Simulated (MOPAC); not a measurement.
## Run report: SiH2BrCl (charge +1), geometry relaxation (part 1 of 2)

System: SiH2BrCl, charge +1, multiplicity 2.
Method: PM6-D3, unrestricted, dispersion D3 (MOPAC 23.2.5).

The geometry was optimised with PM6-D3.

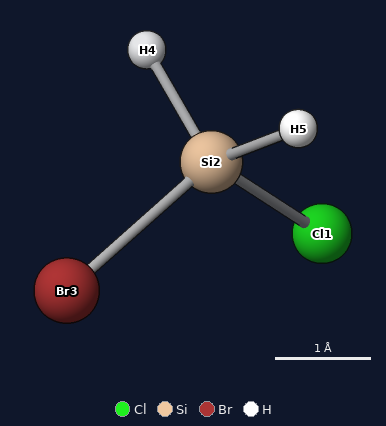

Fig. 1: The input geometry (ball-and-stick view, seen at a tilt; atoms are numbered from 1 in the order of the input).

The input (brclh2si.mop)
```
DOUBLET UHF CYCLES=300 CHARGE=1 GNORM=0.05 DISP PM6-D3 AUX(PRECISION=6) THREADS=1
BrClH2Si optimise

Cl    -0.862117 1    -0.597486 1     1.720364 1
Si     0.101925 1    -0.063964 1    -0.018825 1
Br    -0.975832 1     1.325697 1    -1.323608 1
H      0.331050 1    -1.303700 1    -0.765449 1
H      1.360678 1     0.571036 1     0.380382 1
```

Hardware: 1 thread of Arm Neoverse N1, 98 GiB of memory available, shared host.

Launched with:
```bash
mopac brclh2si.mop
```

What the program printed
```
MOPAC v23.2.5
PM6-D3 CALCULATION RESULTS

 *  PM6-D3     - CORRECT DISPERSION USING D3 METHOD
 *  DOUBLET    - SPIN STATE DEFINED AS A DOUBLET
 *  UHF        - UNRESTRICTED HARTREE-FOCK CALCULATION
 *
 *
 *
 *                 CHARGE ON SYSTEM = +1
 *
 *
 *
 *  THREADS=1  - MULTI-THREADING NOT USED
 *  CYCLES=    - DO A MAXIMUM OF 300 STEPS
 *  GNORM      - EXIT WHEN GRADIENT NORM DROPS BELOW 0.050
 *  AUX        - OUTPUT AUXILIARY INFORMATION
 *  DISP       - PRINT DISPERSION AND HYDROGEN BOND ENERGIES
DOUBLET UHF CYCLES=300 CHARGE=1 GNORM=0.05 DISP PM6-D3 AUX(PRECISION=6) THREADS=1
 BrClH2Si optimise

   ATOM   CHEMICAL          X               Y               Z
  NUMBER   SYMBOL      (ANGSTROMS)     (ANGSTROMS)     (ANGSTROMS)

     1      Cl         -0.86211700  *  -0.59748600  *   1.72036400  *
     2      Si          0.10192500  *  -0.06396400  *  -0.01882500  *
     3      Br         -0.97583200  *   1.32569700  *  -1.32360800  *
     4       H          0.33105000  *  -1.30370000  *  -0.76544900  *
     5       H          1.36067800  *   0.57103600  *   0.38038200  *

          CARTESIAN COORDINATES

    NO.       ATOM           X           Y           Z

     1        Cl         -0.8621     -0.5975      1.7204
     2        Si          0.1019     -0.0640     -0.0188
     3        Br         -0.9758      1.3257     -1.3236
     4         H          0.3311     -1.3037     -0.7654
     5         H          1.3607      0.5710      0.3804

           Empirical Formula: H2 Cl Si Br  =     5 atoms

      MOLECULAR POINT GROUP   :   Cs

 DOUBLET STATE CALCULATION

          UHF CALCULATION, NO. OF ALPHA ELECTRONS =   10
                           NO. OF BETA  ELECTRONS =    9

          Geometry optimization using EF

          DIAGONAL MATRIX USED AS START HESSIAN
```

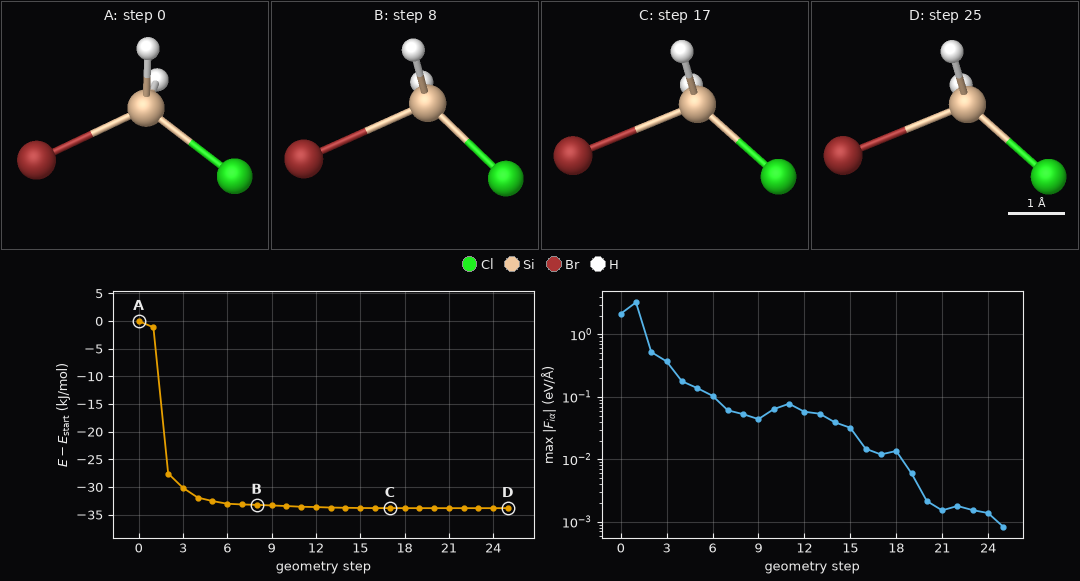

Fig. 2: Frames of the relaxation (ball-and-stick view, seen at a tilt) above the curves, on which the letters mark them (steps are counted from 0).

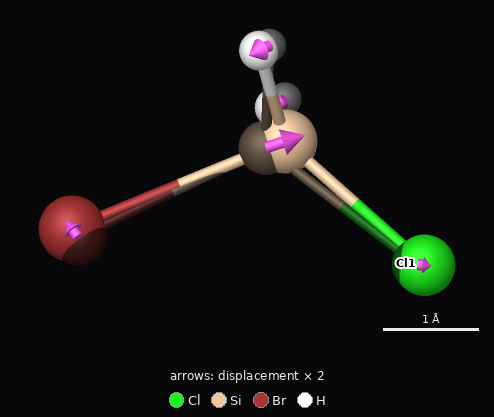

Fig. 3: Start (faint) and end (solid) with the displacements as pink arrows, magnified 2 times (ball-and-stick view, seen at a tilt). The two geometries are laid on each other by the best rigid fit. The largest move after the best rigid fit is that of Si2, 0.22 Å. Largest moves by element: Si 0.22 Å, H 0.15 Å, Br 0.11 Å, Cl 0.07 Å. Distances before and after: Si2–Br3 2.190 → 2.427 Å, Cl1–Si2 2.059 → 2.004 Å. Among the angles that change: Br3–Si2–H4 108.1° → 92.5°, H4–Si2–H5 111.8° → 122.4°, Cl1–Si2–H4 106.5° → 114.4°. Over 25 geometry steps the energy falls by 33.8 kJ/mol. The largest force component goes from 2.1 to 0.00083 eV/Å. (Atoms are counted from 1 in the order of the input.)

```
 CYCLE:     1 TIME:   0.016 TIME LEFT:  2.00D  GRAD.:    67.789 HEAT:  181.6673
 CYCLE:     2 TIME:   0.008 TIME LEFT:  2.00D  GRAD.:   126.746 HEAT:  181.3961
 CYCLE:     3 TIME:   0.008 TIME LEFT:  2.00D  GRAD.:    20.650 HEAT:  175.0834
 CYCLE:     4 TIME:   0.008 TIME LEFT:  2.00D  GRAD.:    13.886 HEAT:  174.4670
 CYCLE:     5 TIME:   0.008 TIME LEFT:  2.00D  GRAD.:     8.831 HEAT:  174.0453
 CYCLE:     6 TIME:   0.008 TIME LEFT:  2.00D  GRAD.:     7.011 HEAT:  173.8934
 CYCLE:     7 TIME:   0.000 TIME LEFT:  2.00D  GRAD.:     4.193 HEAT:  173.7790
 CYCLE:     8 TIME:   0.008 TIME LEFT:  2.00D  GRAD.:     3.019 HEAT:  173.7479
 CYCLE:     9 TIME:   0.008 TIME LEFT:  2.00D  GRAD.:     2.519 HEAT:  173.7292
 CYCLE:    10 TIME:   0.008 TIME LEFT:  2.00D  GRAD.:     2.788 HEAT:  173.7045
 CYCLE:    11 TIME:   0.008 TIME LEFT:  2.00D  GRAD.:     3.238 HEAT:  173.6796
 CYCLE:    12 TIME:   0.008 TIME LEFT:  2.00D  GRAD.:     3.010 HEAT:  173.6485
 CYCLE:    13 TIME:   0.008 TIME LEFT:  2.00D  GRAD.:     2.230 HEAT:  173.6360
 CYCLE:    14 TIME:   0.000 TIME LEFT:  2.00D  GRAD.:     2.513 HEAT:  173.6134
 CYCLE:    15 TIME:   0.008 TIME LEFT:  2.00D  GRAD.:     1.856 HEAT:  173.6040
 CYCLE:    16 TIME:   0.008 TIME LEFT:  2.00D  GRAD.:     1.330 HEAT:  173.5943
 CYCLE:    17 TIME:   0.008 TIME LEFT:  2.00D  GRAD.:     0.725 HEAT:  173.5907
 CYCLE:    18 TIME:   0.008 TIME LEFT:  2.00D  GRAD.:     0.584 HEAT:  173.5899
 CYCLE:    19 TIME:   0.008 TIME LEFT:  2.00D  GRAD.:     0.416 HEAT:  173.5886
 CYCLE:    20 TIME:   0.008 TIME LEFT:  2.00D  GRAD.:     0.209 HEAT:  173.5883
 CYCLE:    21 TIME:   0.000 TIME LEFT:  2.00D  GRAD.:     0.100 HEAT:  173.5882
 CYCLE:    22 TIME:   0.008 TIME LEFT:  2.00D  GRAD.:     0.093 HEAT:  173.5882
 CYCLE:    23 TIME:   0.000 TIME LEFT:  2.00D  GRAD.:     0.081 HEAT:  173.5882
 CYCLE:    24 TIME:   0.008 TIME LEFT:  2.00D  GRAD.:     0.067 HEAT:  173.5882
 CYCLE:    25 TIME:   0.008 TIME LEFT:  2.00D  GRAD.:     0.052 HEAT:  173.5881
 CYCLE:    26 TIME:   0.008 TIME LEFT:  2.00D  GRAD.:     0.039 HEAT:  173.5881

     GRADIENT =  0.03872 IS LESS THAN CUTOFF =  0.05000

 -------------------------------------------------------------------------------
 DOUBLET UHF CYCLES=300 CHARGE=1 GNORM=0.05 DISP PM6-D3 AUX(PRECISION=6) THREADS=1
 BrClH2Si optimise

     GEOMETRY OPTIMISED USING EIGENVECTOR FOLLOWING (EF).
     SCF FIELD WAS ACHIEVED

                              PM6-D3 CALCULATION

          FINAL HEAT OF FORMATION =        173.58812 KCAL/MOL =     726.29270 KJ/MOL

          TOTAL ENERGY            =     -13256.16160 KCAL/MOL = ELECTRONIC ENERGY + CORE-CORE REPULSION
          ENERGY OF ATOMS         =      13431.11098 KCAL/MOL
                              SUM =        174.94937 KCAL/MOL
          DISPERSION ENERGY       =         -1.36125 KCAL/MOL
                              SUM =        173.58812 KCAL/MOL = FINAL HEAT OF FORMATION

          TOTAL ENERGY            =       -574.84157 EV
          ELECTRONIC ENERGY       =      -1203.27995 EV
          CORE-CORE REPULSION     =        628.43838 EV
          COSMO AREA              =        121.56 SQUARE ANGSTROMS
          COSMO VOLUME            =        111.39 CUBIC ANGSTROMS

          GRADIENT NORM           =          0.03872          =       0.01731 PER ATOM
          IONIZATION POTENTIAL    =         16.036264 EV
          ALPHA SOMO LUMO (EV)    =        -16.036 -6.011
          BETA  SOMO LUMO (EV)    =        -16.068 -9.103
          NO. OF ALPHA ELECTRONS  =         10
          NO. OF BETA  ELECTRONS  =          9
          MOLECULAR WEIGHT        =        145.4583         POINT GROUP:  Cs

          MOLECULAR DIMENSIONS (Angstroms)

            Atom       Atom       Distance
           Br     3   Cl     1     3.74692
            H     5    H     4     2.56488
           Cl     1    H     4     1.82419

          SCF CALCULATIONS        =         27

          WALL-CLOCK TIME         =      0.188 SECONDS
          COMPUTATION TIME        =      0.192 SECONDS

   ATOM   CHEMICAL          X               Y               Z
  NUMBER   SYMBOL      (ANGSTROMS)     (ANGSTROMS)     (ANGSTROMS)

     1      Cl         -0.85337103  *  -0.62966078  *   1.76511937  *
     2      Si          0.15350630  *  -0.16074852  *   0.09717020  *
     3      Br         -0.98622438  *   1.37515959  *  -1.39754492  *
     4       H          0.18131386  *  -1.22229213  *  -0.91063837  *
     5       H          1.27878910  *   0.75094990  *   0.30614176  *

                             CARTESIAN COORDINATES

   1   Cl       -0.853371034    -0.629660779     1.765119373
   2   Si        0.153506304    -0.160748516     0.097170203
   3   Br       -0.986224376     1.375159587    -1.397544921
   4    H        0.181313859    -1.222292125    -0.910638366
   5    H        1.278789099     0.750949903     0.306141759

           Empirical Formula: H2 Cl Si Br  =     5 atoms

      MOLECULAR POINT GROUP   :   Cs

          ALPHA EIGENVALUES
 -32.84854 -30.92190 -23.86875 -19.28475 -18.51612 -18.01968 -17.37900 -16.89511
 -16.50034 -16.03626  -6.01127  -5.42042  -4.54020  -4.27936  -3.87726  -3.78873
  -3.06251  -1.11942  -0.67385  82.02498  82.17640  82.26490  82.81575  82.81843
 102.13665 102.41462 102.69640 103.87445 103.91474

           BETA EIGENVALUES
 -30.95860 -28.37923 -23.60789 -18.32051 -17.80082 -17.61375 -16.49118 -16.32363
 -16.06841  -9.10321  -5.95949  -5.30436  -4.52430  -4.20260  -3.87255  -3.78640
  -3.05612  -1.01964  -0.56898  82.01818  82.16967  82.26128  82.81212  82.81428
 104.29226 104.31228 105.30443 105.55529 105.85352

              NET ATOMIC CHARGES AND DIPOLE CONTRIBUTIONS

  ATOM NO.   TYPE          CHARGE      No. of ELECS.   s-Pop       p-Pop       d-Pop
    1         Cl          -0.067191        7.0672     1.99469     5.07002     0.00248
    2         Si           0.737078        3.2629     1.16091     1.50217     0.59984
    3         Br           0.319762        6.6802     1.96569     4.71077     0.00378
    4          H           0.005298        0.9947     0.99470
    5          H           0.005053        0.9949     0.99495
 DIPOLE           X         Y         Z       TOTAL
 POINT-CHG.     2.750    -0.993    -0.837     3.041
 HYBRID        -0.576     0.217     0.168     0.637
 SUM            2.175    -0.777    -0.669     2.404

          ATOMIC ORBITAL ELECTRON POPULATIONS

     Atom    s        px        py        pz      x^2-y^2     xz        z^2       yz        xy
    1 Cl   1.99469   1.73175   1.82157   1.51670   0.00015   0.00088   0.00075   0.00051   0.00020
    2 Si   1.16091   0.45641   0.55858   0.48718   0.05062   0.08622   0.13613   0.20411   0.12277
    3 Br   1.96569   1.75872   1.30869   1.64336   0.00065   0.00084   0.00046   0.00102   0.00081
    4  H   0.99470
    5  H   0.99495

                    (SZ)    =    0.500000
                    (S**2)  =    0.753737

          ATOMIC ORBITAL SPIN POPULATIONS

    Atom   Total    s     px     py     pz   x^2-y^2  xz     z^2    yz     xy
         Atomic
    1 Cl -0.0072 -0.000 -0.002 -0.002 -0.003  0.000 -0.000 -0.000 -0.000  0.000
    2 Si -0.0284 -0.010 -0.009 -0.012 -0.007  0.010  0.001 -0.003 -0.003  0.004
    3 Br  0.9593  0.008  0.165  0.571  0.216 -0.000 -0.000  0.000 -0.000 -0.000
    4  H  0.0392  0.039
    5  H  0.0372  0.037

 *                    *
 * JOB ENDED NORMALLY *
 *                    *

 TOTAL JOB TIME:             0.20 SECONDS

 == MOPAC DONE ==
```

Trajectory as extended XYZ (Å, eV, eV/Å), 26 frames, from step=0 to step=25
```
5
Properties=species:S:1:pos:R:3:forces:R:3 step=0 energy=7.87784
Cl   -0.8621   -0.5975    1.7204    0.2145   0.2277  -0.5645
Si    0.1019   -0.0640   -0.0188    0.1549  -1.3964   2.1439
Br   -0.9758    1.3257   -1.3236   -0.1898   0.5343  -0.7039
H     0.3311   -1.3037   -0.7654   -0.2359   0.0513  -0.6001
H     1.3607    0.5710    0.3804    0.0562   0.5832  -0.2754
5
Properties=species:S:1:pos:R:3:forces:R:3 step=1 energy=7.86608
Cl   -0.8319   -0.5874    1.6713   -1.7777  -0.8293   2.9389
Si    0.1051   -0.1338    0.1244    2.3985  -0.2598  -3.2694
Br   -0.9972    1.3582   -1.3620    0.1004  -0.0080  -0.1183
H     0.3219   -1.3040   -0.8363   -0.4814   0.7967   0.4184
H     1.3639    0.5902    0.3282   -0.2397   0.3004   0.0304
```
